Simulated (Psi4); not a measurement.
# WSOF2 (SMILES [O]=[W]([F])([F])=[S]): a chain of runs, part 2 of 3

Psi4 1.11. Earlier steps stand in the parts before.

## (3) A geometry optimisation at PBE0-D4/def2-TZVP (density fitting, core potential) (run 2)

input.dat

```
memory 4400 MB

molecule {
  O     -0.798332    -0.401530     1.526721
  W     -0.014783    -0.053715     0.044996
  F      1.808260    -0.420207     0.230698
  F     -0.918834    -0.939648    -1.329212
  S     -0.237375     2.056005    -0.273581
  units angstrom
  symmetry c1
}

set basis def2-TZVP
set scf_type df
set geom_maxiter 50
set max_force_g_convergence 0.0002

E, wfn = opt('pbe0-d4', return_wfn=True)
print_variables()
```

Run with:

```bash
$ psi4 input.dat output.dat -n 2
```

output.dat:

```text
Psi4 1.11 release

gradient() will perform analytic gradient computation.

   => Loading Basis Set <=

    Name: DEF2-TZVP
    Role: ORBITAL
    Keyword: BASIS

    !!!  WARNING: ECP capability is in beta. Please check occupations closely.  !!!

   => PBE0-D4(BJ,EEQ)ATM: Empirical Dispersion <=

        a1 =       0.400856
        a2 =       5.029288
       alp =      16.000000
        s6 =       1.000000
        s8 =       1.200655
        s9 =       1.000000
        ga =       3.000000
        gc =       2.000000
        wf =       6.000000

         ---------------------------------------------------------
                                   SCF
                              RKS Reference
                        2 Threads,   4196 MiB Core
         ---------------------------------------------------------

  ==> Geometry <==

    Molecular point group: c1
    Full point group: C1

    Geometry (in Angstrom), charge = 0, multiplicity = 1:

       Center              X                  Y                   Z               Mass
    ------------   -----------------  -----------------  -----------------  -----------------
         O           -0.775434784969    -0.488951323575     1.515310488413    15.994914619570
         W            0.008114215031    -0.141136323575     0.033585488413   183.950930920000
         F            1.831157215031    -0.507628323575     0.219287488413    18.998403162730
         F           -0.895936784969    -1.027069323575    -1.340622511587    18.998403162730
         S           -0.214477784969     1.968583676425    -0.284991511587    31.972071174400

  Running in c1 symmetry.

  Rotational constants: A =      0.10348  B =      0.07504  C =      0.06627 [cm^-1]
  Rotational constants: A =   3102.10952  B =   2249.64706  C =   1986.70421 [MHz]
  Nuclear repulsion =  269.654673255114801

  Charge       = 0
  Multiplicity = 1
  Electrons    = 56
  Nalpha       = 28
  Nbeta        = 28

  ==> Algorithm <==

  SCF Algorithm Type is DF.
  DIIS enabled.
  MOM disabled.
  Fractional occupation disabled.
  Guess Type is SAD.
  Energy threshold   = 1.00e-08
  Density threshold  = 1.00e-08
  Integral threshold = 1.00e-12

  ==> Primary Basis <==

  Basis Set: DEF2-TZVP
    Blend: DEF2-TZVP
    Number of shells: 60
    Number of basis functions: 170
    Number of Cartesian functions: 196
    Spherical Harmonics?: true
    Max angular momentum: 3

  Core potential: DEF2-TZVP
    Number of shells: 4
    Number of ECP primitives: 10
    Number of ECP core electrons: 60
    Max angular momentum: 3

  ==> DFT Potential <==

   => LibXC <=

    Version 7.1.2

   => Composite Functional: PBE0-D4BJEEQATM <=

    PBE0-d4bjeeqatm Hyb-GGA Exchange-Correlation Functional

    Deriv               =              1
    GGA                 =           TRUE
    Meta                =          FALSE

    Exchange Hybrid     =           TRUE
    MP2 Hybrid          =          FALSE

   => Exchange Functionals <=

    0.7500   Perdew, Burke & Ernzerhof

   => Exact (HF) Exchange <=

    0.2500               HF

   => Correlation Functionals <=

    1.0000   Perdew, Burke & Ernzerhof

   => LibXC Density Thresholds  <==

    XC_HYB_GGA_XC_PBEH:  1.00E-15

   => Molecular Quadrature <=

    Radial Scheme          =       TREUTLER
    Pruning Scheme         =           NONE
    Nuclear Scheme         =       TREUTLER

    Blocking Scheme        =         OCTREE
    BS radius alpha        =              1
    Pruning alpha          =              1
    Radial Points          =             75
    Spherical Points       =            302
    Total Points           =         108951
    Total Blocks           =            896
    Max Points             =            256
    Max Functions          =            159
    Weights Tolerance      =       1.00E-15

   => Loading Basis Set <=

    Name: (DEF2-TZVP AUX)
    Role: JKFIT
    Keyword: DF_BASIS_SCF

  ==> Integral Setup <==

  DFHelper Memory: AOs need 0.129 GiB; user supplied 2.712 GiB.
  SCF_SUBTYPE=INCORE selected. In-core MEM_DF algorithm will be used.
  Using in-core AOs.

  ==> MemDFJK: Density-Fitted J/K Matrices <==

    J tasked:                   Yes
    K tasked:                   Yes
    wK tasked:                   No
    Memory [MiB]:              2777
    Algorithm:                 Core
    Schwarz Cutoff:           1E-12
    Mask sparsity (%):       6.9965
    Fitting Condition:        1E-10

   => Auxiliary Basis Set <=

  Basis Set: (DEF2-TZVP AUX)
    Blend: DEF2-UNIVERSAL-JKFIT
    Number of shells: 158
    Number of basis functions: 586
    Number of Cartesian functions: 775
    Spherical Harmonics?: true
    Max angular momentum: 6

  Cached 100.0% of DFT collocation blocks in 0.361 [GiB].

  Minimum eigenvalue in the overlap matrix is 3.1607129451E-03.
  Reciprocal condition number of the overlap matrix is 6.5198832120E-04.
    Using symmetric orthogonalization.

  ==> Pre-Iterations <==

  SCF Guess: Superposition of Atomic Densities via on-the-fly atomic UHF (no occupation information).

   -------------------------
    Irrep   Nso     Nmo
   -------------------------
     A        170     170
   -------------------------
    Total     170     170
   -------------------------

  ==> Iterations <==

                           Total Energy        Delta E     RMS |[F,P]|

   @DF-RKS iter SAD:  -738.89764592391998   -7.38898e+02   0.00000e+00
[... 3 lines left out ...]
   @DF-RKS iter   4:  -739.97515631062902   -1.38311e-01   3.97114e-03 DIIS/ADIIS
[... 3 lines left out ...]
   @DF-RKS iter   8:  -740.13489102056508   -1.53290e-04   3.04404e-05 DIIS
[... 3 lines left out ...]
   @DF-RKS iter  12:  -740.13490200942772   -9.20170e-09   1.89538e-07 DIIS
[... 3 lines left out ...]
  Energy and wave function converged.
[... 38 lines left out ...]
    One-Electron Energy =               -1582.2341777063909376
[... 3 lines left out ...]
    VV10 Nonlocal Energy =                  0.0000000000000000
[... 17 lines left out ...]
 Dipole Z            :          3.5134231           -3.8913215           -0.3778984
[... 134 lines left out ...]
	   Step    Total Energy     Delta E     Max Force     RMS Force      Max Disp      RMS Disp   ~
[... 141 lines left out ...]
                           Total Energy        Delta E     RMS |[F,P]|
[... 4 lines left out ...]
   @DF-RKS iter   3:  -740.13574399739150   -1.17933e-02   9.49634e-05 DIIS
[... 3 lines left out ...]
   @DF-RKS iter   7:  -740.13584400566606   -5.81497e-08   1.34637e-06 DIIS
[... 3 lines left out ...]
  Energy and wave function converged.
[... 17 lines left out ...]
    One-Electron Energy =               -1593.6292296658532450
[... 3 lines left out ...]
    VV10 Nonlocal Energy =                  0.0000000000000000
[... 17 lines left out ...]
 Dipole Z            :          3.7594430           -4.1073143           -0.3478714
[... 97 lines left out ...]
	   Step    Total Energy     Delta E     Max Force     RMS Force      Max Disp      RMS Disp
[... 110 lines left out ...]
   @DF-RKS iter   0:  -740.10214172902715   -7.40102e+02   2.18081e-03
[... 3 lines left out ...]
   @DF-RKS iter   4:  -740.13694068313737   -2.16842e-05   2.39489e-05 DIIS
[... 3 lines left out ...]
   @DF-RKS iter   8:  -740.13694689989688   -6.66228e-09   1.14441e-07 DIIS
[... 9 lines left out ...]
    Final Occupation by Irrep:
[... 11 lines left out ...]
    Two-Electron Energy =                 623.0053818557113345
[... 3 lines left out ...]
    Total Energy =                       -740.1369469001133439
[... 59 lines left out ...]
    Weights Tolerance      =       1.00E-15
[... 56 lines left out ...]
	  Convergence Criteria              o    2.00e-04 *             o             o             o
[... 103 lines left out ...]
   @DF-RKS iter   1:  -740.13698834080799    2.15050e-03   3.25997e-05 DIIS
[... 3 lines left out ...]
   @DF-RKS iter   5:  -740.13700640667150   -1.42671e-07   1.83227e-06 DIIS
[... 3 lines left out ...]
   @DF-RKS iter   9:  -740.13700644440439   -1.38698e-11   6.41753e-09 DIIS
[... 17 lines left out ...]
    Nuclear Repulsion Energy =            272.9349327032055612
[... 3 lines left out ...]
    Empirical Dispersion Energy =          -0.0044674354741606
[... 17 lines left out ...]
 Dipole Y            :        -21.4652301           21.2579311           -0.2072990
[... 93 lines left out ...]
	Measures of convergence in internal coordinates in au.
[... 107 lines left out ...]
                           Total Energy        Delta E     RMS |[F,P]|
[... 4 lines left out ...]
   @DF-RKS iter   3:  -740.13704073553947   -4.43970e-05   1.27842e-05 DIIS
[... 3 lines left out ...]
   @DF-RKS iter   7:  -740.13704252635603   -9.66190e-09   4.23387e-07 DIIS
[... 9 lines left out ...]
    Final Occupation by Irrep:
[... 11 lines left out ...]
    Two-Electron Energy =                 622.9092330319098210
[... 3 lines left out ...]
    Total Energy =                       -740.1370425293301878
[... 59 lines left out ...]
    Weights Tolerance      =       1.00E-15
[... 56 lines left out ...]
	  Convergence Criteria              o    2.00e-04 *             o             o             o
[... 92 lines left out ...]
   @DF-RKS iter   1:  -740.13704397786660   -8.85843e-05   3.60156e-06 DIIS
[... 3 lines left out ...]
   @DF-RKS iter   5:  -740.13704416005953   -5.17275e-09   1.28375e-07 DIIS
[... 3 lines left out ...]
  Energy and wave function converged.
[... 38 lines left out ...]
    One-Electron Energy =               -1588.4990742786098963
[... 3 lines left out ...]
    VV10 Nonlocal Energy =                  0.0000000000000000
[... 17 lines left out ...]
 Dipole Z            :          3.9921191           -4.3413194           -0.3492003
[... 33 lines left out ...]
    Blocking Scheme        =         OCTREE
    BS radius alpha        =              1
    Pruning alpha          =              1
    Radial Points          =             75
    Spherical Points       =            302
    Total Points           =         108913
    Total Blocks           =            894
    Max Points             =            256
    Max Functions          =            159
    Weights Tolerance      =       1.00E-15

  -Total Gradient:
     Atom            X                  Y                   Z
    ------   -----------------  -----------------  -----------------
       1        0.000044392987    -0.000011216005    -0.000063877564
       2       -0.000019773444     0.000176154001    -0.000044370041
       3        0.000028353765    -0.000033816497     0.000106130037
       4       -0.000089005694    -0.000059620809     0.000035543666
       5       -0.000035509278     0.000048791232     0.000052798739

	total time  =          5 seconds =       0.08 minutes

    			-----------------------------------------

    			 OPTKING 3.0: for geometry optimizations

    			        with contributions from

    			-----------------------------------------

	                            ===> Fragment 1 <==

	 Z (Atomic Numbers)          Masses                          Geom
	       8.000000            15.994915         -1.43623931 -0.94732524  2.82512511
	      74.000000            183.950931         0.00793612 -0.24963252  0.06938694
	       9.000000            18.998403          3.39698898 -1.01991277  0.35870822
	       9.000000            18.998403         -1.59842327 -1.97437578 -2.50114872
	      16.000000            31.972071         -0.39588328  3.68944572 -0.53948580

	 - Coordinate -           - BOHR/RAD -       - ANG/DEG -
	 R(1,2)           =         3.188497           1.687280
	 R(2,3)           =         3.487509           1.845510
	 R(2,4)           =         3.487518           1.845515
[... 18 lines of this table left out ...]
	 O(5,2,3,4)       =         0.929576          53.260768

	        --- Internal Coordinate Step in ANG or DEG, aJ/ANG or AJ/DEG ---
	-------------------------------------------------------------------------------
	           Coordinate      Previous         Force          Change          New
	           ----------      --------        ------          ------        ------
	               R(1,2)       1.68728        0.00073        0.00007       1.68735
	               R(2,3)       1.84551       -0.00051       -0.00008       1.84543
	               R(2,4)       1.84552       -0.00051       -0.00008       1.84543
[... 18 lines of this table left out ...]
	           O(5,2,3,4)      53.26077        0.00000        0.09888      53.35965
	-------------------------------------------------------------------------------

	                                 ==> Convergence Check <==

	Measures of convergence in internal coordinates in au.

	Criteria marked as inactive (o), active & met (*), and active & unmet ( ).

	----------------------------------------------------------------------------------------------
	   Step    Total Energy     Delta E     Max Force     RMS Force      Max Disp      RMS Disp
	----------------------------------------------------------------------------------------------
	  Convergence Criteria              o    2.00e-04 *             o             o             o
	----------------------------------------------------------------------------------------------
	     6    -740.13704416   -1.63e-06 o    8.89e-05 *    4.44e-05 o    1.83e-03 o    9.35e-04 o  ~
	----------------------------------------------------------------------------------------------

Next Geometry in Ang
	Fragment 1 (Ang)

	    O  -0.7605429842  -0.5009453524   1.4957323770
	    W   0.0039433293  -0.1324791523   0.0373334351
	    F   1.7975161525  -0.5395902142   0.1889260463
	    F  -0.8450932180  -1.0444791800  -1.3239238166
	    S  -0.2093812027   1.9519524622  -0.2855725153

    Final optimized geometry and variables:
    Molecular point group: c1
    Full point group: C1

    Geometry (in Angstrom), charge = 0, multiplicity = 1:

    O           -0.760025112270    -0.501302928536     1.494991822934
    W            0.004199615308    -0.132099838347     0.036717987170
    F            1.797609151969    -0.539714594733     0.189820213755
    F           -0.845849167076    -1.044794668858    -1.323550904560
    S           -0.209492410941     1.952370593796    -0.285483592684

  Variable Map:
  ----------------------------------------------------------------------------
  "CURRENT ENERGY"                                  =>    -740.137044160297
  "CURRENT REFERENCE ENERGY"                        =>    -740.137044160297
  "DD SOLVATION ENERGY"                             =>       0.000000000000
  "DFT FUNCTIONAL TOTAL ENERGY"                     =>    -740.132579679776
  "DFT TOTAL ENERGY"                                =>    -740.137044160297
  "DFT VV10 ENERGY"                                 =>       0.000000000000
  "DFT XC ENERGY"                                   =>     -47.335511923427
  "DISPERSION CORRECTION ENERGY"                    =>      -0.004464480521
  "GRID ELECTRONS ALPHA"                            =>      28.000006078384
  "GRID ELECTRONS BETA"                             =>      28.000006078384
  "GRID ELECTRONS TOTAL"                            =>      56.000012156767
  "NUCLEAR REPULSION ENERGY"                        =>     272.808314614930
  "ONE-ELECTRON ENERGY"                             =>   -1588.499074278610
  "OPTIMIZATION ITERATIONS"                         =>       6.000000000000
  "PBE0-D4(BJ,EEQ)ATM DISPERSION CORRECTION ENERGY" =>      -0.004464480521
  "PCM POLARIZATION ENERGY"                         =>       0.000000000000
  "PE ENERGY"                                       =>       0.000000000000
  "SCF ITERATION ENERGY"                            =>    -740.137044160297
  "SCF ITERATIONS"                                  =>       8.000000000000
  "SCF TOTAL ENERGY"                                =>    -740.137044160297
  "TWO-ELECTRON ENERGY"                             =>     622.893691907331
  "XC GRID RADIAL POINTS"                           =>      75.000000000000
  "XC GRID SPHERICAL POINTS"                        =>     302.000000000000
  "XC GRID TOTAL POINTS"                            =>  108913.000000000000

  Array Variable Map:
  ----------------------------------------------------------------------------
  "-D GRADIENT"                                     =>      -0.000099110551 ... -0.000046722376 5 by 3
  "CURRENT DIPOLE"                                  =>       0.236825999068 ... -0.349200322850 1 by 3
  "CURRENT GRADIENT"                                =>       0.000044392987 ... 0.000052798739 5 by 3
  "DFT TOTAL GRADIENT"                              =>       0.000044392987 ... 0.000052798739 5 by 3
  "DISPERSION CORRECTION GRADIENT"                  =>      -0.000099110551 ... -0.000046722376 5 by 3
  "PBE0-D4(BJ,EEQ)ATM DISPERSION CORRECTION GRADIENT" =>      -0.000099110551 ... -0.000046722376 5 by 3
  "SCF DIPOLE"                                      =>       0.236825999068 ... -0.349200322850 1 by 3
  "SCF TOTAL ENERGIES"                              =>    -740.136955393545 ... -740.137044160297 1 by 9
  "SCF TOTAL GRADIENT"                              =>       0.000044392987 ... 0.000052798739 5 by 3

    Psi4 run time: 0:01:03.55

[set-up sections that repeat, and orbital energies of the middle runs, are left out above]
```

The script printed:

```text
Optimizer: Optimization complete!
```

It took 65 s on 2 threads of Intel Xeon Platinum 8259CL at 2.50GHz (Skylake/Cascade Lake), shared host; peak memory 0.91 GiB.

The path in brief:

| step | energy from the first frame kept (eV) | largest force (eV/Å) |
| --- | --- | --- |
| 0 | 0.0000 | 1.5688 |
| 1 | -0.0256 | 1.4568 |
| 2 | -0.0556 | 0.2039 |
| 3 | -0.0573 | 0.0873 |
| 4 | -0.0582 | 0.0522 |
| 5 | -0.0583 | 0.0094 |

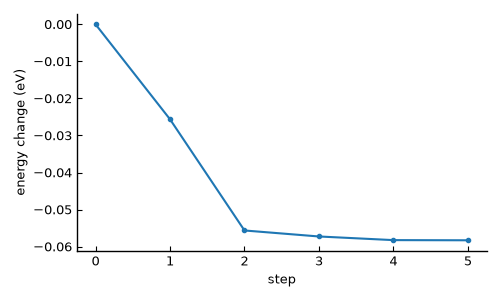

Energy along the run.

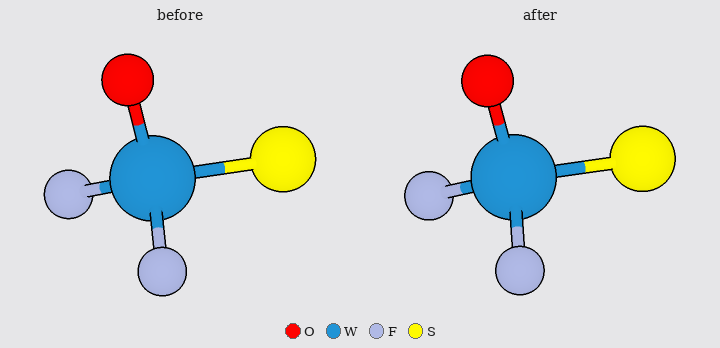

Before and after, at one scale.

After the run. Bond lengths: O1–W2 1.687 Å, W2–F3 1.846 Å, W2–F4 1.846 Å, W2–S5 2.120 Å. Angles: O1–W2–F3 108.7°, O1–W2–F4 108.7°, O1–W2–S5 107.5°, F3–W2–F4 113.5°, F3–W2–S5 109.1°, F4–W2–S5 109.1°.

Runs 3 to 5 aren't shown in full; the table further down has their settings and results.

## (4) A single-point energy at B3LYP-D4/def2-TZVPP (density fitting, core potential) (run 6)

input.inp

```
memory 4.4 GB

molecule {
  0 1
  O
  W 1 r2
  F 2 r3 1 a3
  F 2 r4 1 a4 3 d4
  S 2 r5 1 a5 3 d5

  r2 = 1.68728
  r3 = 1.845511
  a3 = 108.66998
  r4 = 1.845514
  a4 = 108.67457
  d4 = 124.01071
  r5 = 2.120023
  a5 = 107.50832
  d5 = -117.99041
  symmetry c1
}

set scf_type df
set dft_radial_points 99
set dft_spherical_points 590

E = energy("b3lyp-d4/def2-TZVPP")
```

Run with:

```bash
$ psi4 input.inp input.out -n 2
```

input.out, shortened:

```text
[...]
    !!!  WARNING: ECP capability is in beta. Please check occupations closely.  !!!
[...]
  Running in c1 symmetry.
[...]
  Nuclear repulsion =  272.808294026283932
[...]
  Multiplicity = 1
[...]
  Nalpha       = 28
  Nbeta        = 28
[...]
    Number of basis functions: 191
[...]
   @DF-RKS iter   1:  -739.78744195802267   -3.15098e-01   7.68932e-03 DIIS/ADIIS
[...]
   @DF-RKS iter  12:  -740.60873337483338   -1.87688e-08   2.34439e-07 DIIS
[...]
  @DF-RKS Final Energy:  -740.60873337483338
   => Energetics <=
    Nuclear Repulsion Energy =            272.8082940262839315
    One-Electron Energy =               -1588.6694832150537877
    Two-Electron Energy =                 626.0797120747338340
    DFT Exchange-Correlation Energy =     -50.8186205726881255
    Empirical Dispersion Energy =          -0.0086356881092034
    VV10 Nonlocal Energy =                  0.0000000000000000
    Total Energy =                       -740.6087333748333776
[...]
```

Wall time 17 s (2 threads of Intel Xeon Platinum 8259CL at 2.50GHz (Skylake/Cascade Lake), shared host); peak memory 1.5 GiB.

Runs 7 to 9 aren't shown in full; the table further down has their settings and results.

(Part 2 of 3 ends here.)
